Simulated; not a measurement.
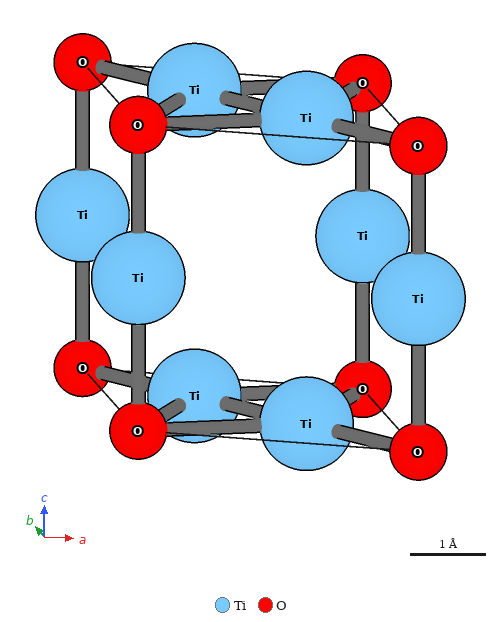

*The input geometry (ball-and-stick view of the cell of the calculation, seen slightly off an axis).*

Near neighbours in the crystal (not all of them lie inside the picture): Ti has 2 O at 2.10 Å; Ti has 3 O at 2.29 Å and 3 Ti at 2.29 Å; O has 8 Ti at 2.10 to 2.29 Å.

## Single-point calculation, with input and output: Ti3O

- system: Ti3O (4 atoms in the cell)
- method: DFT r2SCAN, scalar-relativistic, plane waves, PAW, spin-polarised

The structure was made by swapping elements on the sites of another compound; it need not be a known phase. It belongs to a series of runs on one base structure; here: Li3N type (P6/mmm, No. 191). Figures and captions count atoms from 1; the log counts them from 0 in places.

**Input**
```yaml
crystal:
  lattice:
    - [3.9712510311, 0.0, 0.0]
    - [-1.9856255156, 3.4392042778, 0.0]
    - [0.0, 0.0, 4.1912433624]
  atoms:
    - { symbol: Ti, position: [0.0, 0.0, 0.5], spin: 1.0 }
    - { symbol: Ti, position: [0.3333333333, 0.6666666667, 0.0], spin: 1.0 }
    - { symbol: Ti, position: [0.6666666667, 0.3333333333, 0.0], spin: 1.0 }
    - { symbol: O, position: [0.0, 0.0, 0.0] }
basis:
  ecutwfc: 500
kpoints:
  mp_grid: { grid: [6, 6, 4] }
hamiltonian:
  xc: r2scan
scf:
  occupations: { method: gaussian, width: 0.1 }
  lower_state_search: "off"
output:
  forces: true
  stress: true
  eigenvalues: true
  populations: true
magnetization:
  spin_polarized: true
```

Machine: 1 thread of Intel Xeon (Granite Rapids), 192 GiB of memory available, shared host.

Launch command:
```bash
dft run input.yaml --threads 1 --pin off --max-ram 2560MiB --backend cpu --events-out ev --progress --plain --runs-dir out
```

**The program's output**
```
Engine: dft, x86_64-unknown-linux-gnu
Pseudopotentials: kind: paw
Pseudopotential: Ti, paw, valence charge 12, recommended cutoff 500 eV (meta_gga), Ti.paw
Pseudopotential: O, paw, valence charge 6, recommended cutoff 500 eV (meta_gga), O.paw
Functional definition: r2SCAN
  parameter k0 = 0.174
  parameter k1 = 0.065
  parameter a1 = 4.9479
  exchange = r2scan_x(k0 = k0, k1 = k1, a1 = a1)
  correlation = r2scan_c
Crystal: 4 atoms, lattice volume = 57.244 Å³
Basis set: ecut = 500 eV, 1461 PW (Γ), exchange–correlation on 120×120×128 points (64 copies of the dense FFT grid, shifted against one another)
Bands: 27, of which v1, the nominal top of the filled ones, is band 21 counted from 1 (20 counted from 0)
Symmetry: 24 space group operations
Space group: P6/mmm (ITA 191), of the structure as read, at distance tolerance 3.9e-5 Å
Magnetic group: BNS 191.233 (UNI 1463), of the structure as read, at distance tolerance 3.9e-5 Å
k-points: 21 of 144
Non-local potential: Ti, projectors of the file, l = 0: 3, l = 1: 2, l = 2: 3, l = 3: 1
Non-local potential: O, projectors of the file, l = 0: 2, l = 1: 2, l = 2: 1
PAW form: soft (Blöchl's): semilocal exchange-correlation on the pseudo side does not see the compensation charge
PAW frozen core: Ti, regenerated for the run's functional (the file was generated under x = pbe(κ = 0.804, μ = 0.2195149727645171), c = pbe(β = 0.06672455060314922))
PAW frozen core: O, regenerated for the run's functional (the file was generated under x = pbe(κ = 0.804, μ = 0.2195149727645171), c = pbe(β = 0.06672455060314922))
PAW one-centre angular grid: Ti, 590 points (default); XC on 160 Gauss nodes
PAW one-centre angular grid: O, 302 points (default); XC on 160 Gauss nodes
Initial density: superposition of atomic densities (chi_scale 0.1, normalization cell, long waves kept (reshape's long-wave potential 0.02 eV rms))
Starting moments: Σ|m| = 3 μB on 3 of 4 sites
Initial wavefunctions: pseudopotential atomic-orbital guess
Functional: x = r2scan, c = r2scan; τ floored in thin density (d = 2e-4 eV/Å³)
SCF iter   1: F=-8056.835823 eV  HF=-8084.198209 eV  |F-HF|=2.74e1  |Δ(HF+E_count)|=         —  Δρ=1.04e-1 (↑1.04e-1 ↓9.66e-2)  dr2=3.06e1  dr2_τ=2.51e-1  dr2_m=7.22e-1  M=1.665 μB ∫|m|=1.758 μB  β_m=0.30  ethr=3.10e-3  ⟨swp⟩=4.2  Hψ=4649  notcnv=0
preconditioner: auto → Kerker (q_TF=auto, 2.591 Å⁻¹)  [metal: Δε(μ)=0.050 eV  Ē_g=6.287 eV  σ=0.100 eV  W_gap=0.27  n_scr=20 (ndim 8)  ℏωp=20.8 eV  f_vac=0.000  D(μ)=2.45/eV (n_scr^D=20)]
spin=Collinear: Kerker preconditioning applied to the charge; magnetization (m = ρ↑ − ρ↓) channel mixes plain (no charge-response kernel on spin).
SCF iter   2: F=-8079.611000 eV  HF=-8080.499790 eV  |F-HF|=8.89e-1  |Δ(HF+E_count)|=    3.70e0  Δρ=3.38e-2 (↑3.19e-2 ↓3.38e-2)  dr2=1.64e0  dr2_τ=1.16e-1  dr2_m=2.81e-1  M=1.821 μB ∫|m|=1.865 μB  β_m=0.30  ethr=3.10e-3  ⟨swp⟩=4.0  Hψ=2999  notcnv=0  defer=37  κ⁻¹=1.0e0(r=1)
SCF iter   3: F=-8080.410376 eV  HF=-8080.602797 eV  |F-HF|=1.92e-1  |Δ(HF+E_count)|=   1.03e-1  Δρ=2.30e-2 (↑2.30e-2 ↓2.04e-2)  dr2=5.70e-1  dr2_τ=9.26e-3  dr2_m=1.68e-1  M=1.804 μB ∫|m|=1.828 μB  β_m=0.30  ethr=3.10e-3  ⟨swp⟩=2.3  Hψ=2182  notcnv=0  defer=31  κ⁻¹=3.0e-2(r=2)
SCF iter   4: F=-8080.650765 eV  HF=-8080.633399 eV  |F-HF|=1.74e-2  |Δ(HF+E_count)|=   3.06e-2  Δρ=1.73e-2 (↑1.73e-2 ↓1.56e-2)  dr2=1.96e-1  dr2_τ=5.26e-3  dr2_m=9.80e-2  M=1.770 μB ∫|m|=1.788 μB  β_m=0.30  ethr=1.36e-3  ⟨swp⟩=2.1  Hψ=1800  notcnv=0  defer=31  κ⁻¹=7.1e-4(r=3)
SCF iter   5: F=-8080.675429 eV  HF=-8080.676101 eV  |F-HF|=6.72e-4  |Δ(HF+E_count)|=   4.27e-2  Δρ=1.18e-2 (↑1.18e-2 ↓1.12e-2)  dr2=5.09e-2  dr2_τ=2.40e-3  dr2_m=5.73e-2  M=1.750 μB ∫|m|=1.762 μB  β_m=0.30  ethr=4.68e-4  ⟨swp⟩=2.0  Hψ=2303  notcnv=0  defer=35  κ⁻¹=8.6e-5(r=4)
SCF iter   6: F=-8080.700813 eV  HF=-8080.689110 eV  |F-HF|=1.17e-2  |Δ(HF+E_count)|=   1.30e-2  Δρ=9.21e-3 (↑7.69e-3 ↓9.21e-3)  dr2=1.75e-2  dr2_τ=1.24e-3  dr2_m=3.48e-2  M=1.717 μB ∫|m|=1.730 μB  β_m=1.20  ethr=1.21e-4  ⟨swp⟩=2.0  Hψ=1818  notcnv=0  defer=35
Mixer restart at iter 6: flushing history
spin-set hold released at iteration 6 (site moments contracting): the magnetisation degrees of freedom join the quasi-Newton model from the next iteration; the mixer history was flushed
SCF iter   7: F=-8080.718937 eV  HF=-8080.702836 eV  |F-HF|=1.61e-2  |Δ(HF+E_count)|=   1.37e-2  Δρ=2.76e-3 (↑2.76e-3 ↓1.94e-3)  dr2=4.11e-3  dr2_τ=2.66e-4  dr2_m=1.56e-3  M=1.709 μB ∫|m|=1.735 μB  β_m=1.20  ethr=4.17e-5  ⟨swp⟩=2.0  Hψ=2286  notcnv=0  defer=35  κ⁻¹=1.0e0(r=1)
SCF iter   8: F=-8080.721583 eV  HF=-8080.712510 eV  |F-HF|=9.07e-3  |Δ(HF+E_count)|=   9.67e-3  Δρ=1.47e-3 (↑1.46e-3 ↓1.47e-3)  dr2=2.58e-3  dr2_τ=7.30e-5  dr2_m=4.34e-4  M=1.710 μB ∫|m|=1.742 μB  β_m=1.20  ethr=9.78e-6  ⟨swp⟩=2.1  Hψ=1563  notcnv=0  defer=35  κ⁻¹=1.8e-2(r=2)
SCF iter   9: F=-8080.724385 eV  HF=-8080.719694 eV  |F-HF|=4.69e-3  |Δ(HF+E_count)|=   7.18e-3  Δρ=1.08e-3 (↑1.08e-3 ↓8.45e-4)  dr2=1.18e-3  dr2_τ=2.62e-5  dr2_m=2.32e-4  M=1.697 μB ∫|m|=1.741 μB  β_m=1.20  ethr=6.14e-6  ⟨swp⟩=2.2  Hψ=1915  notcnv=0  defer=35  κ⁻¹=9.6e-3(r=3)
SCF iter  10: F=-8080.726552 eV  HF=-8080.724378 eV  |F-HF|=2.17e-3  |Δ(HF+E_count)|=   4.68e-3  Δρ=5.08e-4 (↑5.08e-4 ↓4.82e-4)  dr2=3.43e-4  dr2_τ=6.18e-6  dr2_m=6.40e-5  M=1.672 μB ∫|m|=1.733 μB  β_m=1.20  ethr=2.81e-6  ⟨swp⟩=2.0  Hψ=2176  notcnv=0  defer=35  κ⁻¹=1.6e-3(r=4)
SCF iter  11: F=-8080.727552 eV  HF=-8080.726604 eV  |F-HF|=9.48e-4  |Δ(HF+E_count)|=   2.23e-3  Δρ=4.37e-4 (↑4.37e-4 ↓3.37e-4)  dr2=1.36e-4  dr2_τ=4.23e-6  dr2_m=4.33e-5  M=1.652 μB ∫|m|=1.727 μB  β_m=1.20  ethr=8.17e-7  ⟨swp⟩=2.4  Hψ=2236  notcnv=0  defer=35  κ⁻¹=2.2e-4(r=5)
SCF iter  12: F=-8080.727945 eV  HF=-8080.727369 eV  |F-HF|=5.76e-4  |Δ(HF+E_count)|=   7.64e-4  Δρ=3.36e-4 (↑3.36e-4 ↓2.69e-4)  dr2=6.07e-5  dr2_τ=3.06e-6  dr2_m=3.32e-5  M=1.651 μB ∫|m|=1.736 μB  β_m=1.20  ethr=3.25e-7  ⟨swp⟩=2.8  Hψ=2209  notcnv=0  defer=34  κ⁻¹=7.9e-5(r=6)
SCF iter  13: F=-8080.728344 eV  HF=-8080.728074 eV  |F-HF|=2.70e-4  |Δ(HF+E_count)|=   7.06e-4  Δρ=2.08e-4 (↑1.52e-4 ↓2.08e-4)  dr2=7.82e-6  dr2_τ=1.07e-6  dr2_m=1.47e-5  M=1.657 μB ∫|m|=1.756 μB  β_m=1.20  ethr=1.44e-7  ⟨swp⟩=2.5  Hψ=2076  notcnv=0  defer=34  κ⁻¹=2.1e-5(r=7)
SCF iter  14: F=-8080.728539 eV  HF=-8080.728385 eV  |F-HF|=1.54e-4  |Δ(HF+E_count)|=   3.11e-4  Δρ=1.24e-4 (↑1.06e-4 ↓1.24e-4)  dr2=3.47e-6  dr2_τ=4.32e-7  dr2_m=5.79e-6  M=1.659 μB ∫|m|=1.774 μB  β_m=1.20  ethr=1.86e-8  ⟨swp⟩=3.0  Hψ=2292  notcnv=0  defer=32  κ⁻¹=8.6e-6(r=8)
SCF iter  15: F=-8080.728642 eV  HF=-8080.728573 eV  |F-HF|=6.97e-5  |Δ(HF+E_count)|=   1.88e-4  Δρ=1.04e-4 (↑1.04e-4 ↓6.90e-5)  dr2=3.31e-6  dr2_τ=2.36e-7  dr2_m=3.06e-6  M=1.663 μB ∫|m|=1.790 μB  β_m=1.20  ethr=8.26e-9  ⟨swp⟩=3.0  Hψ=2288  notcnv=0  defer=32  κ⁻¹=8.7e-5(r=8)
SCF iter  16: F=-8080.728708 eV  HF=-8080.728687 eV  |F-HF|=2.09e-5  |Δ(HF+E_count)|=   1.14e-4  Δρ=5.61e-5 (↑5.61e-5 ↓5.03e-5)  dr2=1.20e-6  dr2_τ=8.88e-8  dr2_m=9.15e-7  M=1.665 μB ∫|m|=1.808 μB  β_m=1.20  ethr=7.88e-9  ⟨swp⟩=3.0  Hψ=2284  notcnv=0  defer=32  κ⁻¹=1.5e-4(r=8)
SCF iter  17: F=-8080.728728 eV  HF=-8080.728721 eV  |F-HF|=7.59e-6  |Δ(HF+E_count)|=   3.40e-5  Δρ=2.90e-5 (↑2.90e-5 ↓2.51e-5)  dr2=9.21e-7  dr2_τ=2.33e-8  dr2_m=5.99e-8  M=1.666 μB ∫|m|=1.826 μB  β_m=1.20  ethr=2.87e-9  ⟨swp⟩=3.2  Hψ=2363  notcnv=0  defer=32  κ⁻¹=2.9e-4(r=8)
SCF iter  18: F=-8080.728729 eV  HF=-8080.728726 eV  |F-HF|=3.51e-6  |Δ(HF+E_count)|=   4.91e-6  Δρ=1.63e-5 (↑1.63e-5 ↓1.36e-5)  dr2=2.59e-7  dr2_τ=5.74e-9  dr2_m=2.22e-8  M=1.665 μB ∫|m|=1.827 μB  β_m=1.20  ethr=2.19e-9  ⟨swp⟩=2.0  Hψ=1971  notcnv=0  defer=32  κ⁻¹=1.7e-4(r=8)
SCF iter  19: F=-8080.728730 eV  HF=-8080.728729 eV  |F-HF|=8.80e-7  |Δ(HF+E_count)|=   2.90e-6  Δρ=8.74e-6 (↑8.74e-6 ↓7.48e-6)  dr2=5.13e-8  dr2_τ=1.24e-9  dr2_m=1.16e-8  M=1.664 μB ∫|m|=1.827 μB  β_m=1.20  ethr=2.38e-10  ⟨swp⟩=9.5  Hψ=4915  notcnv=0  κ⁻¹=3.0e-4(r=8)
SCF iter  20: F=-8080.728730 eV  HF=-8080.728730 eV  |F-HF|=7.89e-8  |Δ(HF+E_count)|=   1.12e-6  Δρ=3.93e-6 (↑3.71e-6 ↓3.93e-6)  dr2=1.39e-8  dr2_τ=3.57e-10  dr2_m=8.81e-10  M=1.664 μB ∫|m|=1.825 μB  ethr=1.22e-10  ⟨swp⟩=5.4  Hψ=4238  notcnv=0
SCF 1 converged in 20 iterations: F = -8080.728730 eV  dr2 = 1.39e-8
  greatest PAW one-centre occupation: 1.004 electrons in one spin orbital (limit 2), on the Ti atom at site 2 (counted from 0), in its partial waves of l = 1
```

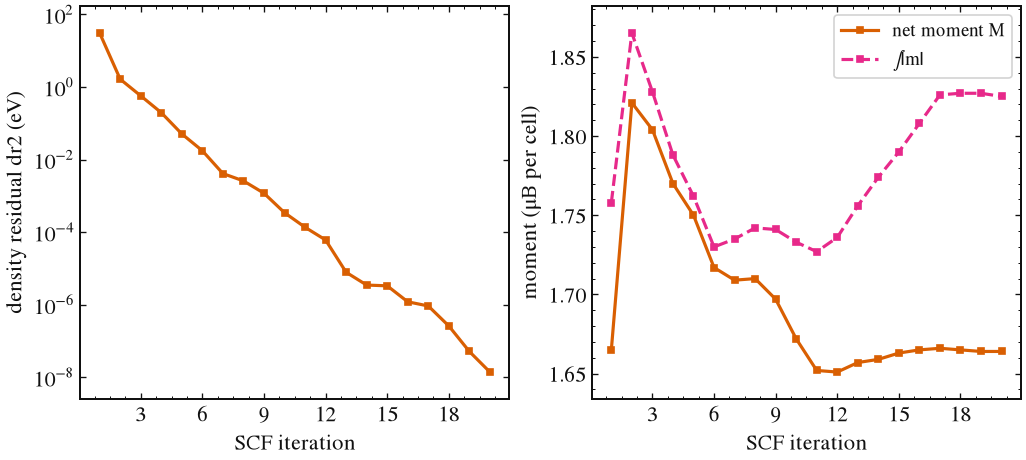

*Convergence of the self-consistent field: density residual dr2 and magnetic moment against the SCF iteration.*

The residual falls at every step. The net moment starts and ends at 1.7 μB per cell.

```
this state was not tested for a lower state beside it, because the mixer in use, unlike msr1, does not test its closes by its own steps (another_mixer; see scf.mixing.algorithm and scf.lower_state_search)
SCF converged after 20 iterations
Magnetization: 1.6638 μB (21.8319 up, 20.1681 down)
Absolute magnetization: 1.8285 μB (∫|ρ↑−ρ↓|, with the PAW one-centre terms)
Spin contamination: 0.0685 ħ² per cell (⟨S²⟩ above its minimum at these occupations)
Per-site moments (μB) at R_I (Å): [(-0.03299529404800239, 0.8644439434950001), (0.6190791516274928, 0.9457811763864399), (0.6190791516274927, 0.9457811763864399), (0.01944286229532024, 0.8644439434950001)]
Free energy (F): -8080.728730 eV
Harris-Foulkes:  -8080.728730 eV  (|F-HF|=7.89e-8)
Internal energy: -8080.712272 eV  (E = F + TS)
E sigma→0 (E₀):  -8080.720501 eV
Entropy (-TS):   -0.016458 eV (-4.115 meV/atom)
Fermi energy:    13.682934 eV
--- Per-component energies (eV) ---
  E_band       = -505.892855
  E_kinetic    = 1004.822017
  E_local      = -3101.681691  (includes V_loc(G=0)·N_el)
  E_nonlocal   = 79.168965
  E_hartree    = 1285.044742
  E_xc         = -352.862686
  E_vxc        = -505.575746  (∫ρ·V_xc dr)
  E_paw        = -3336.364293  (= ΣΔE_a)
  E_vpaw       = -587.247834  (= ΣTr[D̂ρ^β])
  E_aug_tail   = 0.001258  (compensation charges beyond the density's cutoff)
  E_vtau       = 34.531383  (kinetic-family band-sum trace: ∫τ·v_τ [+ j·A + Jᵃ·Aᵃ] dr)
  E_ewald      = -3658.048272
  E_core_change = -0.792312  (= ΣΔE_core)
  E_smearing   = -0.016458  (= −TS)
  E_closure    = 0.000000  (closes the sum)
  Σ components = -8080.728730   (vs F -8080.728730, Δ=0.00e0)
--- Forces (eV/Å), atoms counted from 1 ---
  atom   1  Ti    -0.00000000     0.00000000     0.00000000
  atom   2  Ti    -0.00000000    -0.00000000    -0.00000000
  atom   3  Ti     0.00000000     0.00000000     0.00000000
  atom   4  O      0.00000000     0.00000000     0.00000000
  max |Σ_I F_I| component: 5.55e-17 eV/Å
--- Stress (GPa, compression-positive) ---
        4.988085       0.000000      -0.000000
        0.000000       4.988085      -0.000000
       -0.000000      -0.000000     -15.984333
  P = ⅓ Tr σ = -2.0027 GPa (-20.027 kbar)
--- Band table (eV; the first three rows and the last of 42) ---
  k-point 0 ↑: bands = ["-46.1859", "-45.9487", "-45.1694", "-21.9460", "-21.9460", "-21.5437", "-21.3186", "-21.3186", "-20.8454", "-20.3373", "-20.2650", "-20.2650", "-8.9965", "5.9319", "5.9319", "7.0246", "8.8363", "13.0665", "13.0665", "13.4536", "13.4536", "13.5297", "13.5297", "13.5529", "14.6471", "14.6471", "15.9990"]
  k-point 1 ↑: bands = ["-46.1817", "-45.9525", "-45.1693", "-21.9456", "-21.9456", "-21.5489", "-21.3141", "-21.3141", "-20.8759", "-20.3397", "-20.2692", "-20.2692", "-8.8153", "5.8164", "5.8164", "6.1667", "9.5752", "12.2824", "12.2824", "13.5681", "13.9371", "13.9371", "14.1233", "14.1233", "15.1592", "15.1592", "15.2529"]
  k-point 2 ↑: bands = ["-46.1773", "-45.9565", "-45.1692", "-21.9451", "-21.9451", "-21.5540", "-21.3097", "-21.3097", "-20.9059", "-20.3421", "-20.2734", "-20.2734", "-8.6273", "5.4627", "5.7074", "5.7074", "10.6075", "11.9006", "11.9006", "13.4233", "13.7711", "14.0268", "14.0268", "15.1978", "15.1978", "15.6765", "15.6765"]
  k-point 20 ↓: bands = ["-46.2317", "-44.7138", "-44.7138", "-21.6503", "-21.4273", "-21.4273", "-21.0676", "-20.0970", "-20.0970", "-20.0296", "-20.0296", "-19.0100", "-8.3617", "5.3992", "6.1161", "6.1161", "12.2534", "12.2534", "12.4153", "13.1825", "14.0889", "14.0889", "14.3934", "14.3934", "14.6006", "14.6006", "17.0265"]
--- Löwdin populations: 4 sites ---
  site symbol       q [e]    m [muB]
     0     Ti     11.4893    -0.0547
     1     Ti     11.7161     0.8400
     2     Ti     11.7161     0.8400
     3      O      6.6958     0.0249
  spilling = 0.009110 (of n_electrons = 42.000000)
```

**File populations.tsv**
```
# site	symbol	l	j	q_up	q_dn
# orbitals = lowdin
# n_electrons = 42.000000
# spilling = 0.009110
0	Ti	0_3S	-	0.972765	0.971550
0	Ti	0_4S	-	0.354695	0.366916
0	Ti	1_3P	-	2.996595	2.995922
0	Ti	2_3D	-	1.393256	1.437649
1	Ti	0_3S	-	0.931907	0.929396
1	Ti	0_4S	-	0.346688	0.305575
1	Ti	1_3P	-	2.983127	2.976237
1	Ti	2_3D	-	2.016346	1.226841
2	Ti	0_3S	-	0.931907	0.929396
2	Ti	0_4S	-	0.346688	0.305575
2	Ti	1_3P	-	2.983127	2.976237
2	Ti	2_3D	-	2.016346	1.226841
3	O	0_2S	-	0.888106	0.878149
3	O	1_2P	-	2.472259	2.457292
```

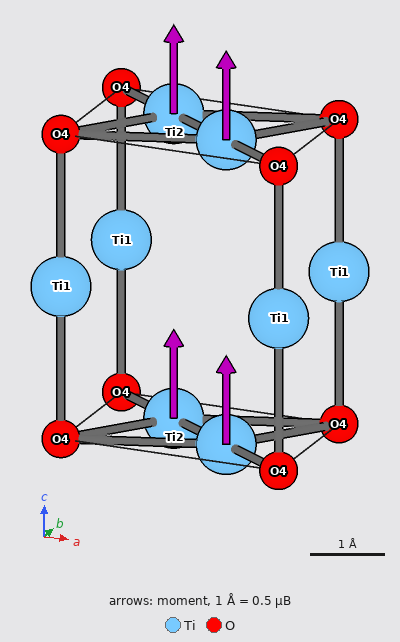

*Magnetic moments of the sites as pink arrows (ball-and-stick view of the cell of the calculation, seen slightly off an axis; atoms are numbered from 1 in the order of the input); small moments hardly show. The run is collinear, so the axis drawn is arbitrary.*

Site moments: Ti2, Ti3 (0.62 μB). They are counted near the atoms and needn't add up to the moment of the cell.

**Results in brief**

- outcome: converged
- space group (tolerance 0.01 Å): P6/mmm (191)
- electrons treated: 42
- free energy: −8080.7287 eV
- Fermi energy: 13.683 eV
- gap on the k-point mesh: none (metallic)
- net moment of the cell: 1.66 μB
- integrated absolute moment: 1.83 μB
- pressure: −2.00 GPa
- largest force (length of the vector): under 0.001 eV/Å
- wall time: 11 s
- peak memory: 0.52 GiB

**Remarks**

The electronic state found may not be the lowest one. Warnings of the run: the state was not tested for a lower one.
